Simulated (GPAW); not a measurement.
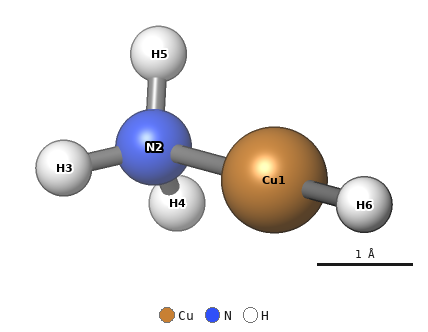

Figure 1. The structure as given in the input (ball-and-stick view, seen at a tilt; atoms are numbered from 1 in the order of the input). Sticks mark near contacts.

## Molecular dynamics of CuNH4

CuNH4 (Cu(NH3)H), computed with PBE/dzp, RKS, dispersion D4, scalar-relativistic datasets (GPAW 26.7.0).

The geometry comes from this level: GFN2-xTB.

## The input (cuh4n.py)
```python
import numpy as np
from ase import units
from ase.calculators.mixing import SumCalculator
from ase.io.zmatrix import parse_zmatrix
from ase.md.andersen import Andersen
from ase.md.velocitydistribution import MaxwellBoltzmannDistribution, Stationary, ZeroRotation
from dftd4.ase import DFTD4
from gpaw import GPAW
from gpaw.utilities.adjust_cell import adjust_cell

# Set up the molecule
zmat = """
Cu
N 1 r2
H 2 r3 1 a3
H 2 r4 3 a4 1 d4
H 2 r5 3 a5 4 d5
H 1 r6 4 a6 2 d6
"""
values = dict(r2=1.969313, r3=1.018021, a3=109.68925, r4=1.018133, a4=109.60388, d4=119.36801, r5=1.018009, a5=109.62651, d5=120.39918, r6=1.445895, a6=156.5754, d6=-179.27025)
system = parse_zmatrix(zmat, defs=values)
adjust_cell(system, 4.5, h=0.16)

# DFT calculator
calc = GPAW(mode='lcao',
            basis='dzp',
            h=0.16,
            xc='PBE',
            occupations={'name': 'fermi-dirac', 'width': 0.01},
            maxiter=100,
            symmetry='off',
            txt='cuh4n.txt')
system.calc = SumCalculator([DFTD4(method='PBE'), calc])

rng = np.random.default_rng(656)
MaxwellBoltzmannDistribution(system, temperature_K=300, rng=rng)
Stationary(system)
ZeroRotation(system)
dyn = Andersen(system, timestep=0.5 * units.fs, temperature_K=300, andersen_prob=0.05, rng=rng, trajectory='md.traj', logfile='-')
dyn.run(30)
```

Launch command:
```bash
python cuh4n.py > cuh4n.log
```

## Log
```
DeprecationWarning: Use thermalize_momenta
Time[ps]      Etot[eV]     Epot[eV]     Ekin[eV]    T[K]
0.0000         -23.7469     -23.8792       0.1323   170.6
0.0005         -23.7256     -23.8824       0.1568   202.2
0.0010         -23.6758     -23.8838       0.2079   268.1
0.0015         -23.6758     -23.8821       0.2063   266.0
0.0020         -23.6757     -23.8780       0.2023   260.8
0.0025         -23.6326     -23.8692       0.2366   305.0
0.0030         -23.6348     -23.8559       0.2211   285.1
0.0035         -23.6256     -23.8424       0.2169   279.6
0.0040         -23.6255     -23.8330       0.2075   267.6
0.0045         -23.6275     -23.8197       0.1922   247.9
0.0050         -23.6275     -23.8160       0.1885   243.1
0.0055         -23.5987     -23.8245       0.2258   291.2
0.0060         -23.5990     -23.8398       0.2408   310.5
0.0065         -23.6051     -23.8601       0.2550   328.9
0.0070         -23.6054     -23.8733       0.2679   345.4
0.0075         -23.6976     -23.8756       0.1780   229.5
0.0080         -23.7185     -23.8647       0.1463   188.6
0.0085         -23.7287     -23.8517       0.1229   158.5
0.0090         -23.7285     -23.8412       0.1128   145.4
0.0095         -23.7396     -23.8382       0.0986   127.1
0.0100         -23.7201     -23.8406       0.1204   155.3
0.0105         -23.7057     -23.8455       0.1398   180.2
0.0110         -23.6361     -23.8585       0.2225   286.8
0.0115         -23.6018     -23.8518       0.2500   322.3
0.0120         -23.6161     -23.8263       0.2102   271.0
0.0125         -23.6109     -23.7929       0.1820   234.7
0.0130         -23.5934     -23.7588       0.1654   213.3
0.0135         -23.5867     -23.7348       0.1481   191.0
0.0140         -23.5820     -23.7282       0.1462   188.5
0.0145         -23.5823     -23.7391       0.1568   202.2
0.0150         -23.5791     -23.7596       0.1805   232.8
```

## Trajectory as extended XYZ (Å, eV, eV/Å), 31 frames, from step=0 to step=30
```
6
Properties=species:S:1:pos:R:3:forces:R:3 step=0 time_fs=0.0 energy=-23.87919 temperature=170.6
Cu    5.9667    5.2031    5.4437    0.6442  -0.0170  -0.0086
N     7.9361    5.2031    5.4437   -1.1514   0.0077  -0.0104
H     8.2790    6.1616    5.4437    0.3922   0.6078  -0.0016
H     8.2638    4.7230    4.6078    0.3807  -0.3088  -0.5186
H     8.2754    4.7184    6.2722    0.3857  -0.3127   0.5120
H     4.5210    5.1884    5.4329   -0.6706   0.0112   0.0074
6
Properties=species:S:1:pos:R:3:forces:R:3 step=1 time_fs=0.5 energy=-23.88240 temperature=202.2
Cu    5.9671    5.2036    5.4437    0.5913  -0.0592  -0.0057
N     7.9341    5.2022    5.4426   -0.9809  -0.1570   0.8251
H     8.2736    6.1639    5.4445    0.3924   0.5210   0.0292
H     8.2659    4.7252    4.6147    0.4763  -0.4380  -0.7996
H     8.2838    4.7037    6.2804    0.1332   0.0797  -0.0541
H     4.5189    5.1744    5.4333   -0.6316   0.0337   0.0051
6
Properties=species:S:1:pos:R:3:forces:R:3 step=2 time_fs=1.0 energy=-23.88376 temperature=268.1
Cu    5.9675    5.2039    5.4426    0.5135  -0.0967   0.0121
N     7.9320    5.2023    5.4471   -0.7665  -0.3065   1.0802
H     8.2692    6.1685    5.4441    0.3723   0.3725   0.0885
H     8.2691    4.7274    4.6186    0.4472  -0.4102  -0.7793
H     8.2924    4.6901    6.2874   -0.0365   0.3864  -0.3994
H     4.5154    5.1614    5.4325   -0.5720   0.0399  -0.0052
6
Properties=species:S:1:pos:R:3:forces:R:3 step=3 time_fs=1.5 energy=-23.88206 temperature=266.0
Cu    5.9679    5.2042    5.4414    0.4142  -0.1350   0.0285
N     7.9298    5.2024    5.4517   -0.5242  -0.4291   1.1936
H     8.2656    6.1739    5.4440    0.3369   0.1774   0.1442
H     8.2734    4.7286    4.6206    0.3790  -0.3282  -0.6649
H     8.3010    4.6774    6.2934   -0.1785   0.6431  -0.6711
H     4.5105    5.1485    5.4317   -0.4813   0.0480  -0.0094
6
Properties=species:S:1:pos:R:3:forces:R:3 step=4 time_fs=2.0 energy=-23.87802 temperature=260.8
Cu    5.9684    5.2045    5.4403    0.2975  -0.1743   0.0451
N     7.9275    5.2024    5.4566   -0.2652  -0.5216   1.1539
H     8.2628    6.1798    5.4443    0.2888  -0.0388   0.1937
H     8.2785    4.7290    4.6210    0.2783  -0.2041  -0.4754
H     8.3091    4.6663    6.2979   -0.2844   0.8428  -0.8604
H     4.5045    5.1358    5.4309   -0.3690   0.0676  -0.0137
6
Properties=species:S:1:pos:R:3:forces:R:3 step=5 time_fs=2.5 energy=-23.86919 temperature=305.0
Cu    5.9688    5.2040    5.4391    0.1696  -0.2044   0.0603
N     7.9252    5.2058    5.4617   -0.0038  -0.8367   0.9605
H     8.2607    6.1849    5.4450    0.2934  -0.1054   0.2345
H     8.2844    4.7282    4.6202    0.1253  -0.0046  -0.1842
H     8.3166    4.6565    6.3002   -0.3913   1.0414  -1.0112
H     4.4975    5.1224    5.4301   -0.2368   0.0902  -0.0184
6
Properties=species:S:1:pos:R:3:forces:R:3 step=6 time_fs=3.0 energy=-23.85586 temperature=285.1
Cu    5.9691    5.2036    5.4380    0.2313  -0.2268   0.0763
N     7.9226    5.2091    5.4669    0.2453  -1.0714   0.6775
H     8.2592    6.1897    5.4462    0.2937  -0.1728   0.2681
H     8.2904    4.7274    4.6190   -0.0305   0.1930   0.1048
H     8.3229    4.6491    6.3002   -0.4547   1.1700  -1.0631
H     4.5037    5.1093    5.4292   -0.3286   0.0990  -0.0268
6
Properties=species:S:1:pos:R:3:forces:R:3 step=7 time_fs=3.5 energy=-23.84241 temperature=279.6
Cu    5.9695    5.2031    5.4368    0.2779  -0.2531   0.0909
N     7.9202    5.2123    5.4723    0.4182  -1.3045   0.3305
H     8.2529    6.1941    5.4481    0.3266  -0.1752   0.2947
H     8.2964    4.7271    4.6181   -0.1767   0.3780   0.3576
H     8.3282    4.6446    6.2976   -0.4845   1.2398  -1.0237
H     4.5091    5.0964    5.4283   -0.4027   0.1103  -0.0358
6
Properties=species:S:1:pos:R:3:forces:R:3 step=8 time_fs=4.0 energy=-23.83299 temperature=267.6
Cu    5.9699    5.2026    5.4357    0.3084  -0.2780   0.1042
N     7.9179    5.2152    5.4777    0.5324  -1.4339  -0.0213
H     8.2474    6.1981    5.4508    0.3507  -0.1767   0.3140
H     8.3019    4.7276    4.6180   -0.3048   0.5298   0.5545
H     8.3324    4.6430    6.2926   -0.4732   1.2349  -0.8967
H     4.5136    5.0838    5.4272   -0.4589   0.1136  -0.0507
6
Properties=species:S:1:pos:R:3:forces:R:3 step=9 time_fs=4.5 energy=-23.81970 temperature=247.9
Cu    5.9702    5.2021    5.4344    0.3229  -0.3008   0.1173
N     7.9157    5.2178    5.4830    0.6632  -1.5455  -0.1592
H     8.2427    6.2017    5.4540    0.3635  -0.1733   0.3248
H     8.3067    4.7295    4.6191   -0.3936   0.6209   0.7129
H     8.3355    4.6444    6.2967   -0.5075   1.2746  -0.9226
H     4.5169    5.0715    5.4259   -0.4895   0.1122  -0.0578
6
Properties=species:S:1:pos:R:3:forces:R:3 step=10 time_fs=5.0 energy=-23.81601 temperature=243.1
Cu    5.9706    5.2016    5.4332    0.3163  -0.3229   0.1300
N     7.9135    5.2202    5.4882    0.7354  -1.5336  -0.3013
H     8.2390    6.2048    5.4580    0.3653  -0.1714   0.3274
H     8.3106    4.7328    4.6219   -0.4537   0.6656   0.7982
H     8.3373    4.6489    6.2986   -0.5017   1.2409  -0.8601
H     4.5191    5.0594    5.4245   -0.5016   0.1222  -0.0560
6
Properties=species:S:1:pos:R:3:forces:R:3 step=11 time_fs=5.5 energy=-23.82449 temperature=291.2
Cu    5.9711    5.2011    5.4318    0.2887  -0.3441   0.1414
N     7.9115    5.2223    5.4933    0.7505  -1.4249  -0.4449
H     8.2360    6.2075    5.4709    0.3565  -0.1666   0.2879
H     8.3134    4.7377    4.6265   -0.4702   0.6887   0.8087
H     8.3379    4.6563    6.2983   -0.4630   1.1137  -0.7140
H     4.5201    5.0476    5.4228   -0.4951   0.1304  -0.0564
6
Properties=species:S:1:pos:R:3:forces:R:3 step=12 time_fs=6.0 energy=-23.83982 temperature=310.5
Cu    5.9715    5.2005    5.4304    0.2404  -0.3655   0.1536
N     7.9097    5.2242    5.4983    0.6947  -1.2016  -0.5860
H     8.2340    6.2099    5.4844    0.3363  -0.1641   0.2549
H     8.3151    4.7443    4.6331   -0.4493   0.6698   0.7453
H     8.3374    4.6663    6.2964   -0.3769   0.9229  -0.4888
H     4.5199    5.0361    5.4210   -0.4705   0.1443  -0.0604
6
Properties=species:S:1:pos:R:3:forces:R:3 step=13 time_fs=6.5 energy=-23.86015 temperature=328.9
Cu    5.9719    5.2006    5.4291    0.1735  -0.3943   0.1649
N     7.9079    5.2229    5.5032    0.5608  -0.6502  -0.7374
H     8.2327    6.2124    5.4986    0.2631  -0.2895   0.2110
H     8.3157    4.7530    4.6414   -0.3741   0.5677   0.5756
H     8.3361    4.6792    6.2932   -0.2228   0.6212  -0.1413
H     4.5186    5.0256    5.4191   -0.4294   0.1567  -0.0689
6
Properties=species:S:1:pos:R:3:forces:R:3 step=14 time_fs=7.0 energy=-23.87329 temperature=345.4
Cu    5.9724    5.2007    5.4277    0.0917  -0.4227   0.1760
N     7.9063    5.2214    5.5080    0.3527  -0.0380  -0.8619
H     8.2321    6.2143    5.5133    0.1844  -0.3916   0.1489
H     8.3154    4.7632    4.6511   -0.2623   0.4271   0.3319
H     8.3342    4.6936    6.2898   -0.0382   0.2778   0.2651
H     4.5163    5.0155    5.4169   -0.3729   0.1731  -0.0788
6
Properties=species:S:1:pos:R:3:forces:R:3 step=15 time_fs=7.5 energy=-23.87560 temperature=229.5
Cu    5.9728    5.2007    5.4272   -0.0024  -0.4511   0.1705
N     7.9047    5.2199    5.5097    0.0981   0.5821  -0.9472
H     8.2319    6.2153    5.5255    0.1106  -0.4577   0.0882
H     8.3145    4.7743    4.6587   -0.1275   0.2575   0.0375
H     8.3322    4.7087    6.2840    0.1678  -0.0920   0.7055
H     4.5130    5.0058    5.4117   -0.2985   0.1880  -0.0802
6
Properties=species:S:1:pos:R:3:forces:R:3 step=16 time_fs=8.0 energy=-23.86474 temperature=188.6
Cu    5.9733    5.2007    5.4269   -0.1043  -0.4795   0.1635
N     7.9031    5.2186    5.5115   -0.1835   1.1497  -1.0779
H     8.2320    6.2151    5.5186    0.0506  -0.4722   0.1288
H     8.3133    4.7861    4.6666    0.0025   0.0185  -0.2738
H     8.3306    4.7235    6.2802    0.3994  -0.3934   1.1218
H     4.5091    4.9965    5.4065   -0.2104   0.2110  -0.0749
6
Properties=species:S:1:pos:R:3:forces:R:3 step=17 time_fs=8.5 energy=-23.85165 temperature=158.5
Cu    5.9737    5.2008    5.4268   -0.2073  -0.5070   0.1568
N     7.9015    5.2174    5.5133   -0.3323   1.4890  -1.4100
H     8.2322    6.2138    5.5121    0.0025  -0.4384   0.1699
H     8.3121    4.7980    4.6636    0.0175  -0.1011  -0.2688
H     8.3299    4.7374    6.2792    0.5963  -0.6453   1.4145
H     4.5046    4.9878    5.4013   -0.1291   0.2277  -0.0643
6
Properties=species:S:1:pos:R:3:forces:R:3 step=18 time_fs=9.0 energy=-23.84122 temperature=145.4
Cu    5.9742    5.2007    5.4267   -0.3112  -0.5339   0.1492
N     7.8998    5.2165    5.5148   -0.4090   1.6733  -1.6078
H     8.2324    6.2115    5.5061   -0.0298  -0.3618   0.2118
H     8.3109    4.8095    4.6599    0.0255  -0.2089  -0.2412
H     8.3307    4.7497    6.2815    0.7202  -0.7983   1.5515
H     4.4999    4.9796    5.3959   -0.0404   0.2475  -0.0590
6
Properties=species:S:1:pos:R:3:forces:R:3 step=19 time_fs=9.5 energy=-23.83822 temperature=127.1
Cu    5.9741    5.2007    5.4265   -0.3610  -0.5547   0.1429
N     7.8999    5.2159    5.5160   -0.4090   1.6824  -1.6286
H     8.2344    6.2083    5.5006   -0.0490  -0.2495   0.2497
H     8.3116    4.8206    4.6556    0.0280  -0.3094  -0.1877
H     8.3350    4.7602    6.2876    0.7331  -0.8208   1.4922
H     4.4968    4.9719    5.3904    0.0123   0.2600  -0.0570
6
Properties=species:S:1:pos:R:3:forces:R:3 step=20 time_fs=10.0 energy=-23.84056 temperature=155.3
Cu    5.9735    5.2007    5.4264   -0.3840  -0.5737   0.1362
N     7.9022    5.2155    5.5170   -0.3926   1.5589  -1.4865
H     8.2357    6.2045    5.4956   -0.0399  -0.0856   0.2834
H     8.3118    4.8310    4.6509    0.0513  -0.4071  -0.1367
H     8.3406    4.7686    6.2973    0.6557  -0.7623   1.2647
H     4.4933    4.9649    5.3847    0.0729   0.2789  -0.0496
6
Properties=species:S:1:pos:R:3:forces:R:3 step=21 time_fs=10.5 energy=-23.84549 temperature=180.2
Cu    5.9728    5.2006    5.4263   -0.3985  -0.5955   0.1221
N     7.9044    5.2155    5.5177   -0.2299   1.2654  -1.3120
H     8.2368    6.2005    5.4914   -0.0219   0.1004   0.3180
H     8.3203    4.8403    4.6459   -0.0022  -0.4393   0.0336
H     8.3476    4.7753    6.3099    0.4904  -0.6059   0.8907
H     4.4899    4.9586    5.3790    0.1264   0.2926  -0.0418
6
Properties=species:S:1:pos:R:3:forces:R:3 step=22 time_fs=11.0 energy=-23.85854 temperature=286.8
Cu    5.9721    5.2009    5.4254   -0.4016  -0.6158   0.1224
N     7.9066    5.2161    5.5207    0.1922   0.5483  -0.9606
H     8.2379    6.1972    5.4905    0.0613   0.2250   0.3475
H     8.3287    4.8321    4.6436   -0.1584  -0.2851   0.3592
H     8.3558    4.7612    6.3274    0.1095  -0.1645   0.1815
H     4.4867    4.9534    5.3757    0.1721   0.3074  -0.0423
6
Properties=species:S:1:pos:R:3:forces:R:3 step=23 time_fs=11.5 energy=-23.85177 temperature=322.3
Cu    5.9713    5.2013    5.4246   -0.3925  -0.6214   0.1238
N     7.9086    5.2168    5.5237    0.6247   0.0338  -0.6278
H     8.2507    6.1944    5.4904    0.0738   0.2100   0.3686
H     8.3366    4.8232    4.6421   -0.2971  -0.1528   0.6381
H     8.3642    4.7466    6.3452   -0.2242   0.2255  -0.4504
H     4.4838    4.9490    5.3723    0.2113   0.3187  -0.0422
6
Properties=species:S:1:pos:R:3:forces:R:3 step=24 time_fs=12.0 energy=-23.82633 temperature=271.0
Cu    5.9709    5.2016    5.4238   -0.3964  -0.6253   0.1256
N     7.9085    5.2175    5.5265    1.0459  -0.3804  -0.3419
H     8.2642    6.1921    5.4913    0.0552   0.1484   0.3792
H     8.3442    4.8139    4.6422   -0.4247  -0.0274   0.8742
H     8.3724    4.7327    6.3620   -0.5240   0.5835  -1.0073
H     4.4819    4.9453    5.3689    0.2391   0.3264  -0.0421
6
Properties=species:S:1:pos:R:3:forces:R:3 step=25 time_fs=12.5 energy=-23.79293 temperature=234.7
Cu    5.9704    5.2019    5.4229   -0.3919  -0.6259   0.1278
N     7.9086    5.2181    5.5292    1.3772  -0.6830  -0.1158
H     8.2778    6.1902    5.4930    0.0265   0.0669   0.3811
H     8.3508    4.8034    4.6443   -0.5313   0.0924   1.0436
H     8.3794    4.7201    6.3764   -0.7539   0.8517  -1.4041
H     4.4806    4.9424    5.3653    0.2585   0.3312  -0.0414
6
Properties=species:S:1:pos:R:3:forces:R:3 step=26 time_fs=13.0 energy=-23.75882 temperature=213.3
Cu    5.9702    5.2018    5.4221   -0.3891  -0.6195   0.1297
N     7.9079    5.2202    5.5320    1.6431  -0.9565   0.0635
H     8.2917    6.1881    5.4957    0.0073   0.0146   0.3806
H     8.3564    4.7929    4.6490   -0.6221   0.2067   1.1528
H     8.3848    4.7092    6.3874   -0.9330   1.0636  -1.6760
H     4.4801    4.9400    5.3616    0.2689   0.3315  -0.0400
6
Properties=species:S:1:pos:R:3:forces:R:3 step=27 time_fs=13.5 energy=-23.73485 temperature=191.0
Cu    5.9699    5.2018    5.4212   -0.3967  -0.6311   0.1293
N     7.9075    5.2221    5.5347    1.7990  -1.0440   0.2496
H     8.3055    6.1861    5.4992   -0.0293  -0.0329   0.4012
H     8.3605    4.7911    4.6564   -0.6361   0.2021   1.1006
H     8.3880    4.7010    6.3944   -1.0414   1.1954  -1.8278
H     4.4802    4.9287    5.3579    0.2865   0.3436  -0.0385
6
Properties=species:S:1:pos:R:3:forces:R:3 step=28 time_fs=14.0 energy=-23.72825 temperature=188.5
Cu    5.9696    5.2017    5.4204   -0.3858  -0.6374   0.1294
N     7.9078    5.2238    5.5375    1.8726  -1.0344   0.3909
H     8.3198    6.1840    5.5038   -0.0788  -0.0757   0.4039
H     8.3635    4.7899    4.6664   -0.6133   0.1588   0.9655
H     8.3891    4.6955    6.3970   -1.0899   1.2499  -1.8530
H     4.4815    4.9183    5.3540    0.2880   0.3491  -0.0376
6
Properties=species:S:1:pos:R:3:forces:R:3 step=29 time_fs=14.5 energy=-23.73907 temperature=202.2
Cu    5.9692    5.2016    5.4196   -0.3679  -0.6384   0.1286
N     7.9084    5.2254    5.5403    1.8628  -0.9271   0.4979
H     8.3339    6.1818    5.5092   -0.1358  -0.1212   0.3965
H     8.3650    4.7890    4.6787   -0.5530   0.0865   0.7671
H     8.3877    4.6931    6.3952   -1.0812   1.2343  -1.7609
H     4.4835    4.9087    5.3501    0.2812   0.3532  -0.0364
6
Properties=species:S:1:pos:R:3:forces:R:3 step=30 time_fs=15.0 energy=-23.75961 temperature=232.8
Cu    5.9688    5.2015    5.4188   -0.3425  -0.6372   0.1265
N     7.9093    5.2268    5.5433    1.7665  -0.7547   0.5878
H     8.3476    6.1793    5.5157   -0.1859  -0.1613   0.3904
H     8.3652    4.7883    4.6929   -0.4713  -0.0002   0.5046
H     8.3836    4.6903    6.3892   -1.0257   1.1796  -1.5723
H     4.4861    4.9000    5.3460    0.2673   0.3551  -0.0352
```

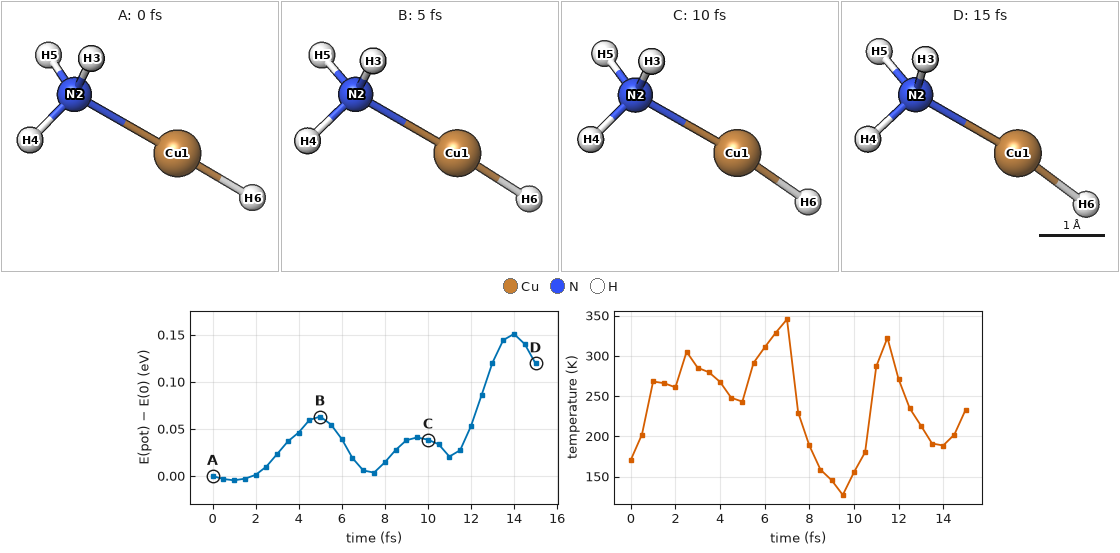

Figure 2. Frames of the molecular dynamics (ball-and-stick, seen at a tilt) above the curves, on which the letters mark them. The trajectory kept here has 31 frames over 15 fs. The temperature starts at 171 K, ranges from 127 to 345 K and averages 208 K over the second half. The potential energy ends 0.120 eV above its first value. After an unweighted best fit of the last frame on the first, the root-mean-square displacement is 0.09 Å.

## Summary

| quantity | value |
| --- | --- |
| outcome | finished |
| mean temperature over the second half | 208 K |
| trajectory | 31 frames kept, 15 fs |
| basis functions (step not recorded) | 48 |
| hardware | 1 thread of Intel Xeon (Granite Rapids), 192 GiB of memory available, shared host |
| wall time | 2.9 min |
| peak memory | 0.85 GiB |

## Notes

So short a trajectory is not equilibrated.
